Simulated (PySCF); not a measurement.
**cyclobutanemethanol (C₅H₁₀O): a tour of settings**

Aim: see how cyclobutanemethanol (C₅H₁₀O) (`OCC1CCC1`) answers to the choice of functional, basis, grid and SCF options.

The runs use PySCF 2.14.0, with density-fitted response routines of our own; the level of theory stands in each step. All values are computed, except where a source is named. Atoms are numbered from 0 throughout.

## 1. The starting structure

16 atoms, charge 0, multiplicity 1; geometry from: GFN2-xTB.

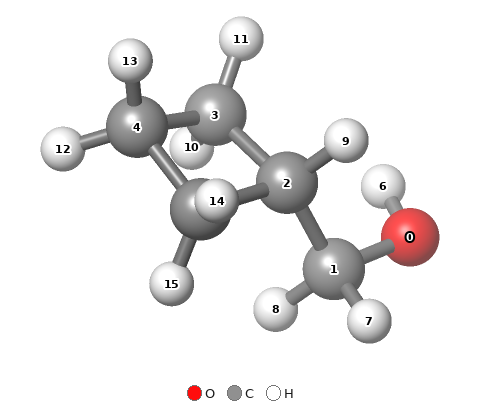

The starting geometry (oxygen red, carbon grey, hydrogen white), atoms numbered; sticks join atoms by distance.

## 2. Nuclear shieldings: PBE0/pcSseg-1

What the job is given:

```
{"job": {"kind": "nmr", "xc": "PBE0", "basis": "pcSseg-1"}, "charge": 0, "multiplicity": 1}
O      2.553726     0.698839    -0.271121
C      1.634033    -0.354204    -0.097078
C      0.311245     0.118520     0.492769
C     -0.633855     0.878414    -0.459392
C     -1.782458    -0.052005    -0.040493
C     -0.775348    -0.952589     0.691308
H      2.130928     1.383010    -0.802394
H      2.118454    -1.059428     0.583182
H      1.452600    -0.866936    -1.054379
H      0.516499     0.681214     1.405288
H     -0.359324     0.763630    -1.507838
H     -0.778880     1.935733    -0.246219
H     -2.331963    -0.520993    -0.853885
H     -2.491824     0.425597     0.631966
H     -1.016747    -1.197474     1.722919
H     -0.554685    -1.872384     0.153004
```

Level: GIAO PBE0/pcSseg-1 NMR shielding, non-relativistic, gas phase.

Command:

```console
$ OMP_NUM_THREADS=1 python probes_run.py task.json out
```

One launch serves the whole session: the jobs run in the order shown.

Standard output:

```text
coarse grid: 12720 points
cycle   1  E = -271.2569001421  dE =  7.083e-01  |g| = 6.388e-01  |ddm| = 3.425e+00
cycle   2  E = -271.2029916033  dE =  5.391e-02  |g| = 8.540e-01  |ddm| = 1.183e+00
cycle   3  E = -271.3386324991  dE = -1.356e-01  |g| = 6.320e-02  |ddm| = 7.239e-01
cycle   4  E = -271.3392291477  dE = -5.966e-04  |g| = 3.152e-02  |ddm| = 6.979e-02
cycle   5  E = -271.3394550339  dE = -2.259e-04  |g| = 6.078e-03  |ddm| = 3.164e-02
cycle   6  E = -271.3394625888  dE = -7.555e-06  |g| = 1.557e-03  |ddm| = 6.236e-03
final grid: 120968 points
cycle   7  E = -271.3873275018  dE = -3.595e-05  |g| = 1.094e-02  |ddm| = 3.025e-02
cycle   8  E = -271.3873040280  dE =  2.347e-05  |g| = 1.529e-02  |ddm| = 2.089e-02
cycle   9  E = -271.3873543329  dE = -5.030e-05  |g| = 9.443e-04  |ddm| = 1.244e-02
cycle  10  E = -271.3873545035  dE = -1.706e-07  |g| = 2.315e-04  |ddm| = 8.873e-04
cycle  11  E = -271.3873545133  dE = -9.854e-09  |g| = 5.177e-05  |ddm| = 2.025e-04
cycle  12  E = -271.3873545138  dE = -4.989e-10  |g| = 1.880e-05  |ddm| = 5.362e-05
converged SCF energy = -271.3873545138

GIAO shielding tensors (ppm)
atom      isotropic    diamagn.    paramagn.     s11        s22        s33       span
  0 O      299.705     387.990     -88.285    283.036    292.253    323.825     40.788
  1 C      111.564     243.758    -132.194     83.288    105.420    145.983     62.695
  2 C      149.571     249.331     -99.761    134.822    151.282    162.607     27.785
  3 C      160.940     249.654     -88.714    145.147    157.333    180.340     35.193
  4 C      169.783     250.050     -80.267    159.580    166.485    183.283     23.703
  5 C      164.597     249.450     -84.853    150.516    160.237    183.037     32.521
  6 H       31.253      32.489      -1.236     22.086     31.012     40.662     18.577
  7 H       27.892      29.178      -1.286     23.830     28.459     31.388      7.558
  8 H       28.047      30.538      -2.491     23.617     28.726     31.798      8.181
  9 H       29.191      32.288      -3.097     26.267     28.510     32.795      6.527
 10 H       30.194      31.900      -1.707     27.034     29.173     34.374      7.340
 11 H       29.533      31.127      -1.594     26.102     27.265     35.233      9.131
 12 H       29.864      29.883      -0.019     26.336     26.789     36.467     10.131
 13 H       29.650      30.202      -0.552     26.609     27.061     35.278      8.669
 14 H       29.692      30.533      -0.841     26.224     26.814     36.039      9.815
 15 H       30.170      31.228      -1.057     27.102     28.740     34.669      7.568
```

Run time: 16 s. Hardware: 1 thread of Arm Neoverse V1, shared host; peak memory 0.72 GiB.

Shifts follow as δ = σ(reference) − σ, with reference shieldings (ppm) from runs at the same level and on the same kind of geometry: 1H TMS 31.72, 13C TMS 186.9, 17O H2O 336.1. The references are single molecules in the gas phase, so shifts against H2O, NH3, PH3, H3PO4 or CFCl3 are not on the usual liquid scales and can be off by tens of ppm. Atoms listed in one row are averaged.

| atoms | environment | σ (ppm) | δ (ppm) | δ scaled to CDCl3 |
| --- | --- | --- | --- | --- |
| C1 | sp3 CH2 bonded to O | 111.6 | 75.4 | 71.6 |
| C2 | sp3 CH in a ring | 149.6 | 37.4 | 34.5 |
| C3, C5 | sp3 CH2 in a ring | 162.8 | 24.2 | 21.7 |
| C4 | sp3 CH2 in a ring | 169.8 | 17.1 | 14.8 |
| H7, H8 | hydrogen on an sp3 CH2 bonded to O | 27.97 | 3.75 | 3.64 |
| H9 | hydrogen on an sp3 CH in a ring | 29.19 | 2.53 | 2.49 |
| H11, H14 | hydrogen on an sp3 CH2 in a ring | 29.61 | 2.10 | 2.09 |
| H13 | hydrogen on an sp3 CH2 in a ring | 29.65 | 2.07 | 2.05 |
| H12 | hydrogen on an sp3 CH2 in a ring | 29.86 | 1.85 | 1.85 |
| H10, H15 | hydrogen on an sp3 CH2 in a ring | 30.18 | 1.53 | 1.55 |
| H6 | hydrogen on an alcohol oxygen | 31.25 | 0.46 | – |
| O0 | alcohol oxygen | 299.7 | 36.4 | – |

The scaled column applies a straight-line fit of computed shieldings to shifts measured in CDCl3 (root-mean-square error 0.16 ppm for H, 1.9 ppm for C).

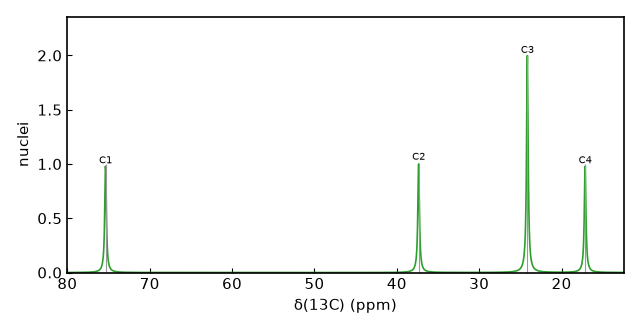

13C lines at the computed shifts, without couplings. Lines are broadened to a width of 0.23 ppm (Lorentzian).

The run also stored atomic charges by several schemes (e):

| atoms | Mulliken | IAO | Hirshfeld | ESP fit |
| --- | --- | --- | --- | --- |
| O0 | -0.46 | -0.55 | -0.24 | -0.56 |
| C1 | 0.17 | -0.04 | 0.00 | -0.06 |
| C2 | -0.40 | -0.13 | -0.03 | 0.15 |
| C3, C5 | -0.16 | -0.27 | -0.07 | -0.19 |
| C4 | -0.23 | -0.26 | -0.07 | -0.01 |

Mulliken charges:

O0 -0.46; C1 0.17; C2 -0.40; C3 -0.18; C4 -0.23; C5 -0.15; H6 0.23; H7 0.12; H8 0.08; H9 0.12; H10 0.11; H11 0.13; H12 0.12; H13 0.12; H14 0.12; H15 0.11

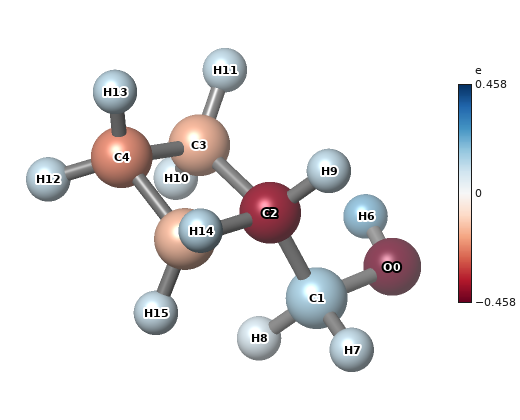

Mulliken charges, as colours on the atoms.

Mayer bond orders: O0–C1 0.95, C1–C2 1.01, C2–C3 0.99, C3–C4 1.06, C4–C5 1.05, C5–C2 0.99.

Ring of atoms C2, C3, C4, C5: NICS(0) 0.8, NICS(1) -0.1, NICS(1)zz 4.5 ppm (means of both faces).

## 3. Ultraviolet spectrum: PBE0/def2-SVPD

Same as in step 2 but for these lines:

```diff
@@ -1,2 +1,2 @@
-{"job": {"kind": "nmr", "xc": "PBE0", "basis": "pcSseg-1"}, "charge": 0, "multiplicity": 1}
+{"job": {"kind": "uv", "xc": "PBE0", "basis": "def2-SVPD", "nstates": 6, "ntriplets": 2}, "charge": 0, "multiplicity": 1}
 O      2.553726     0.698839    -0.271121
```

Method: TDDFT PBE0/def2-SVPD, vertical, gas phase, core orbitals frozen in the response.

Standard output:

```text
coarse grid: 12720 points
cycle   1  E = -271.1198748016  dE =  6.482e-01  |g| = 6.030e-01  |ddm| = 5.901e+00
cycle   2  E = -271.0483269662  dE =  7.155e-02  |g| = 8.679e-01  |ddm| = 1.867e+00
cycle   3  E = -271.1973375009  dE = -1.490e-01  |g| = 7.172e-02  |ddm| = 9.834e-01
cycle   4  E = -271.1981474996  dE = -8.100e-04  |g| = 3.593e-02  |ddm| = 1.572e-01
cycle   5  E = -271.1984550800  dE = -3.076e-04  |g| = 6.000e-03  |ddm| = 8.270e-02
cycle   6  E = -271.1984629507  dE = -7.871e-06  |g| = 1.343e-03  |ddm| = 1.894e-02
final grid: 120968 points
cycle   7  E = -271.2452886373  dE = -4.078e-05  |g| = 9.947e-03  |ddm| = 1.707e-01
cycle   8  E = -271.2452677522  dE =  2.089e-05  |g| = 1.402e-02  |ddm| = 3.983e-02
cycle   9  E = -271.2453116908  dE = -4.394e-05  |g| = 1.055e-03  |ddm| = 2.245e-02
cycle  10  E = -271.2453119183  dE = -2.276e-07  |g| = 2.440e-04  |ddm| = 1.720e-03
cycle  11  E = -271.2453119302  dE = -1.188e-08  |g| = 5.509e-05  |ddm| = 6.925e-04
cycle  12  E = -271.2453119308  dE = -6.119e-10  |g| = 2.038e-05  |ddm| = 1.693e-04
converged SCF energy = -271.2453119308

Static polarisability (au): isotropic 62.664, principal 55.603 62.873 69.516

Singlet excitations
state   eV       nm        f      main configurations
  1   6.9258    179.0   0.00612   H->L 0.89
  2   7.6022    163.1   0.01204   H->L+1 0.86
  3   7.8877    157.2   0.00077   H-1->L 0.91
  4   7.9290    156.4   0.03932   H->L+2 0.93
  5   8.0375    154.3   0.01313   H->L+3 0.82
  6   8.1783    151.6   0.02177   H-1->L+1 0.85

Triplet excitations (Tamm-Dancoff, eV): 6.6308 7.4625
```

Run time: 27 s. Hardware: 1 thread of Arm Neoverse V1, shared host; peak memory 0.82 GiB.

The orbitals next to the gap, with their largest atomic shares:

| orbital | eV | atoms |
| --- | --- | --- |
| HOMO−3 | -8.99 | C4 13 %, O0 13 %, C5 12 % |
| HOMO−2 | -8.77 | C5 21 %, C3 20 %, C2 16 % |
| HOMO−1 | -8.46 | C2 17 %, C3 16 %, C4 12 % |
| HOMO | -7.73 | O0 53 %, C1 13 %, C2 12 % |
| LUMO | 0.63 | O0 22 %, H6 16 %, C3 12 % |
| LUMO+1 | 0.89 | C4 16 %, C5 15 %, H14 9 % |
| LUMO+2 | 1.31 | H9 19 %, C2 10 %, H10 9 % |

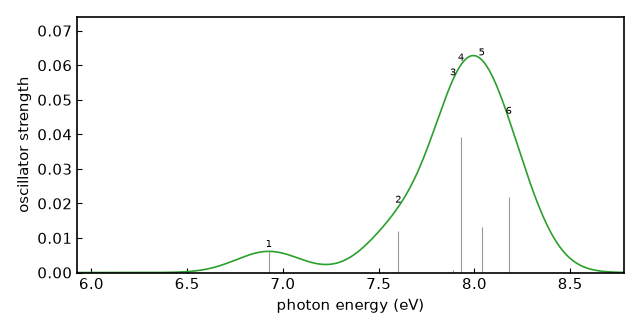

Absorption spectrum from the 6 singlet states computed; above the last one it falls off for lack of states. Lines are broadened to a width of 0.40 eV (Gaussian).

Ground-state properties from the same run:

| property | computed |
| --- | --- |
| dipole moment (D) | 1.83 |
| polarisability (Å³) | 9.29 |
| HOMO–LUMO gap (eV) | 8.36 |
| −ε(HOMO) (eV) | 7.73 |

## 4. NMR shieldings: B97-2/pcSseg-1

Same as in step 3 but for these lines:

```diff
@@ -1,2 +1,2 @@
-{"job": {"kind": "uv", "xc": "PBE0", "basis": "def2-SVPD", "nstates": 6, "ntriplets": 2}, "charge": 0, "multiplicity": 1}
+{"job": {"kind": "nmr", "xc": "B97-2", "basis": "pcSseg-1", "pop": true, "scf": {"guess": "atom"}, "grid": 3}, "charge": 0, "multiplicity": 1}
 O      2.553726     0.698839    -0.271121
```

With the program's defaults for keys left out, this is: GIAO B97-2/pcSseg-1 NMR shielding, non-relativistic, gas phase.

Standard output:

```text
final grid: 182752 points
cycle   1  E = -271.2188324647  dE =  1.910e+00  |g| = 1.273e+00  |ddm| = 3.611e+00
cycle   2  E = -270.9696687342  dE =  2.492e-01  |g| = 1.630e+00  |ddm| = 2.560e+00
cycle   3  E = -271.6101335222  dE = -6.405e-01  |g| = 9.435e-02  |ddm| = 1.707e+00
cycle   4  E = -271.6115414708  dE = -1.408e-03  |g| = 4.509e-02  |ddm| = 1.026e-01
cycle   5  E = -271.6119844015  dE = -4.429e-04  |g| = 1.055e-02  |ddm| = 3.845e-02
cycle   6  E = -271.6120078189  dE = -2.342e-05  |g| = 2.078e-03  |ddm| = 9.441e-03
cycle   7  E = -271.6120084700  dE = -6.511e-07  |g| = 9.601e-04  |ddm| = 2.305e-03
cycle   8  E = -271.6120086611  dE = -1.911e-07  |g| = 1.321e-04  |ddm| = 8.593e-04
cycle   9  E = -271.6120086649  dE = -3.781e-09  |g| = 3.476e-05  |ddm| = 1.827e-04
cycle  10  E = -271.6120086651  dE = -2.344e-10  |g| = 1.203e-05  |ddm| = 3.646e-05
converged SCF energy = -271.6120086651

GIAO shielding tensors (ppm)
atom      isotropic    diamagn.    paramagn.     s11        s22        s33       span
  0 O      297.147     387.993     -90.847    280.740    289.958    320.743     40.003
  1 C      111.555     243.952    -132.397     83.615    105.355    145.695     62.080
  2 C      148.648     249.604    -100.956    134.149    150.398    161.398     27.249
  3 C      159.801     249.881     -90.080    144.669    155.858    178.875     34.206
  4 C      168.183     250.197     -82.014    158.032    164.860    181.658     23.626
  5 C      163.298     249.681     -86.383    149.326    159.026    181.542     32.216
  6 H       31.366      32.623      -1.257     22.296     31.129     40.673     18.378
  7 H       28.017      29.298      -1.281     24.001     28.592     31.459      7.459
  8 H       28.144      30.811      -2.667     23.757     28.806     31.868      8.112
  9 H       29.308      32.509      -3.201     26.433     28.682     32.808      6.375
 10 H       30.289      32.178      -1.889     27.191     29.305     34.372      7.181
 11 H       29.645      31.284      -1.639     26.276     27.425     35.234      8.957
 12 H       29.968      30.025      -0.057     26.509     26.952     36.443      9.934
 13 H       29.762      30.297      -0.534     26.798     27.227     35.261      8.463
 14 H       29.802      30.652      -0.850     26.397     26.983     36.026      9.629
 15 H       30.268      31.469      -1.202     27.253     28.877     34.673      7.420
```

It took 22 s on 1 thread of Arm Neoverse V1, shared host; peak memory 0.76 GiB.

This run: δ C1 74.6, C2 37.5, C3 24.6, C4 18.0, H7 3.74, H9 2.51 ppm (means over like atoms).

[end of part 1 of 2]
